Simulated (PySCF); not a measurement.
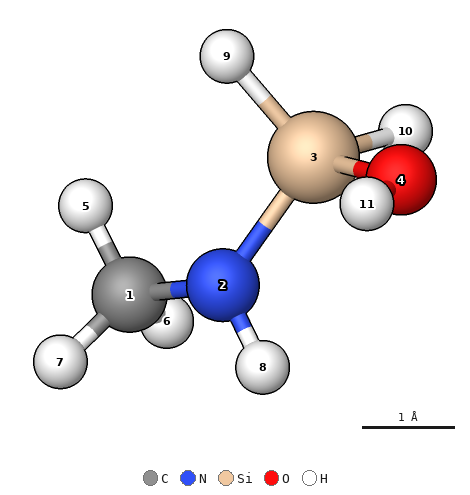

Figure 1. The structure as given in the input (ball-and-stick view, seen at a tilt; atoms are numbered from 1 in the order of the input). Bond lengths as drawn: C–H 1.09 to 1.10 Å, C–N 1.44 Å, H–N 1.01 Å, H–O 0.95 Å, H–Si 1.46 Å, N–Si 1.72 Å and O–Si 1.63 Å.

NMR shielding calculation, with input and output: CH₇NOSi

CH₇NOSi, computed with GIAO B97-2/pcSseg-1 NMR shielding, non-relativistic, IEF-PCM chloroform (PySCF 2.14.0).

The geometry comes from this level: GFN2-xTB. It belongs to a series of runs on one base structure; here: solvent chloroform; B97-2/pcSseg-1; aux def2-universal-jkfit. Figures and captions count atoms from 1; the log counts them from 0 in places.

## Input file
```
{"job": {"kind": "nmr", "xc": "B97-2", "basis": "pcSseg-1", "solvent": "chloroform", "pop": false, "scf": {"aux": "def2-universal-jkfit"}}, "charge": 0, "multiplicity": 1}
C     -1.610987    -0.348759    -0.057569
N     -0.237331    -0.108808    -0.425927
Si     0.978134     0.336515     0.709909
O      2.395576     0.435620    -0.080010
H     -1.629898    -0.846020     0.909334
H     -2.196497     0.574524     0.022681
H     -2.091210    -0.997150    -0.793669
H     -0.173818     0.303081    -1.346564
H      0.961523    -0.730339     1.712369
H      0.908597     1.672988     1.296773
H      2.701334    -0.288982    -0.618499
```

The first line tells a small driver script what to run in PySCF; the rest is the geometry in Å.

Hardware: 1 CPU thread, shared host.

Command:
```bash
OMP_NUM_THREADS=1 python <driver script> task.json out
```

## What the program printed
```
final grid: 82944 points
cycle   1  E = -461.6551423846  dE =  3.175e-01  |g| = 7.782e-01  |ddm| = 2.834e+00
cycle   2  E = -461.5255406223  dE =  1.296e-01  |g| = 1.136e+00  |ddm| = 1.424e+00
cycle   3  E = -461.7650074093  dE = -2.395e-01  |g| = 6.588e-02  |ddm| = 9.346e-01
cycle   4  E = -461.7656041603  dE = -5.968e-04  |g| = 3.812e-02  |ddm| = 7.202e-02
cycle   5  E = -461.7659066032  dE = -3.024e-04  |g| = 7.827e-03  |ddm| = 3.608e-02
cycle   6  E = -461.7659182415  dE = -1.164e-05  |g| = 2.455e-03  |ddm| = 7.346e-03
cycle   7  E = -461.7659195060  dE = -1.265e-06  |g| = 3.761e-04  |ddm| = 1.635e-03
cycle   8  E = -461.7659195374  dE = -3.138e-08  |g| = 9.172e-05  |ddm| = 4.198e-04
cycle   9  E = -461.7659195393  dE = -1.870e-09  |g| = 1.399e-05  |ddm| = 1.130e-04
cycle  10  E = -461.7659195393  dE = -3.877e-11  |g| = 2.085e-06  |ddm| = 1.953e-05
converged SCF energy = -461.7659195393

GIAO shielding tensors (ppm)
atom      isotropic    diamagn.    paramagn.     s11        s22        s33       span
  0 C      157.646     242.756     -85.110    132.736    154.505    185.697     52.961
  1 N      239.188     324.338     -85.150    200.978    247.515    269.072     68.094
  2 Si     384.911     879.842    -494.931    364.534    367.564    422.635     58.101
  3 O      309.534     388.745     -79.211    281.738    313.624    333.239     51.501
  4 H       29.228      29.530      -0.302     25.422     27.505     34.757      9.335
  5 H       28.977      28.569       0.408     23.601     27.149     36.183     12.582
  6 H       28.941      28.330       0.611     23.918     26.999     35.905     11.988
  7 H       31.405      33.934      -2.529     22.558     30.774     40.882     18.323
  8 H       27.008      30.557      -3.548     23.890     25.242     31.893      8.003
  9 H       27.029      29.908      -2.880     23.615     25.150     32.321      8.706
 10 H       29.884      31.830      -1.946     21.899     24.896     42.859     20.959
```

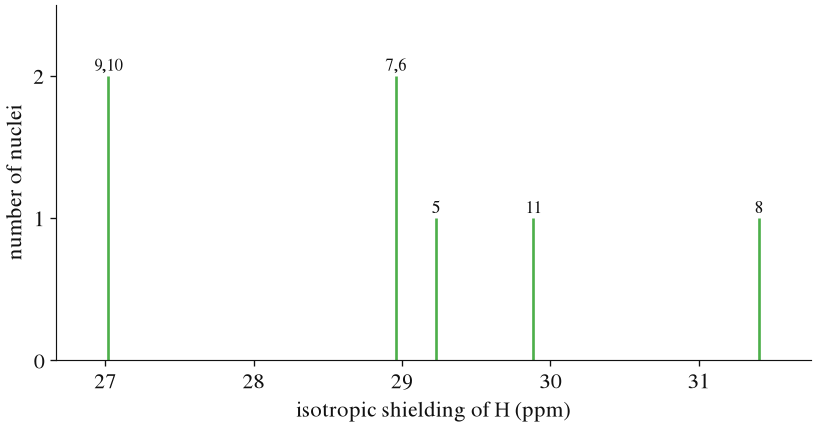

Figure 2. Isotropic shieldings of the hydrogen nuclei in this fixed geometry, labelled by atom number; shielding grows to the right, so chemical shift grows to the left. The least shielded is H9 (27.0 ppm), the most shielded H8 (31.4 ppm).

## Summary

| quantity | value |
| --- | --- |
| outcome | converged |
| total energy | −461.765920 hartree |
| HOMO | −6.46 eV |
| LUMO | 1.02 eV |
| dipole moment | 2.09 D |
| isotropic shielding, C | 157.6 ppm |
| isotropic shielding, N | 239.2 ppm |
| isotropic shielding, Si | 384.9 ppm |
| isotropic shielding, O | 309.5 ppm |
| isotropic shielding, H | 27.0 to 31.4 ppm |
| wall time | 9.1 s |
| peak memory | 0.56 GiB |

## Notes

Settings chosen away from the usual ones: solvent chloroform; B97-2/pcSseg-1; aux def2-universal-jkfit.

Hardware used: one thread of Arm Neoverse N1. The machine was shared with other jobs.
